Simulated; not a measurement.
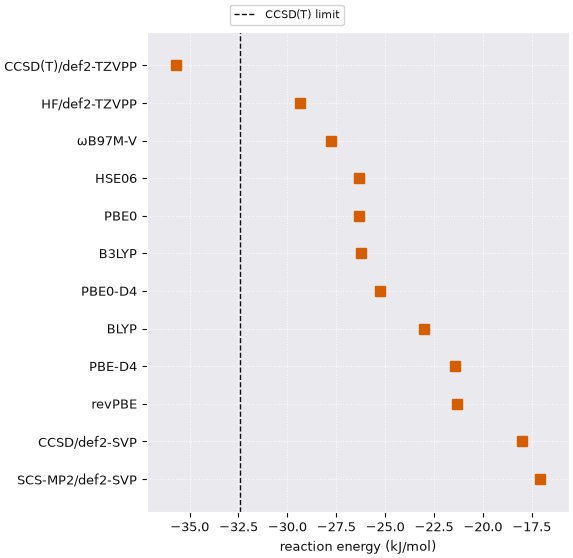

Electronic reaction energy of InHSBrF ([F][In]([SH])[Br]) + SiN₂H₄Cl₂ (N[Si](N)(Cl)Cl) → InNH₃SBr ([NH2][In]([SH])[Br]) + SiNH₂Cl₂F (N[Si](F)(Cl)Cl) (SMILES in brackets) at several levels (functionals in def2-TZVPP unless a basis is named), isolated molecules at PBE0-D4 triple-zeta geometries, minima by their frequencies, no zero-point or thermal terms. The line is frozen-core CCSD(T) at the basis limit (MP2 extrapolated from triple and quadruple zeta, plus CCSD(T) less MP2 in a smaller set). No dispersion term is added to HSE06, PBE0, B3LYP, BLYP and revPBE. The distance of CCSD(T)/def2-TZVPP, CCSD/def2-SVP and SCS-MP2/def2-SVP to the limit includes basis error. Core potentials past Kr.

Question: What do zero-point energy and temperature add?

Answer: Zero-point change −2.3 kJ/mol; at 298.15 K and 1 bar the CCSD(T) limit plus thermal terms gives an enthalpy of reaction of −33.7 and a free energy of −37.9 kJ/mol (harmonic PBE0-D4 modes, ideal gas).

Question: What range do the values span, the line included?

Answer: From −35.7 kJ/mol (CCSD(T)/def2-TZVPP) to −17.1 kJ/mol (SCS-MP2/def2-SVP).

Known limits of this run: no scalar relativity up to krypton; outer-core shells are correlated without core-valence functions, which makes the correlated values less sure; spin-orbit coupling is left out, and with In it can shift these values.
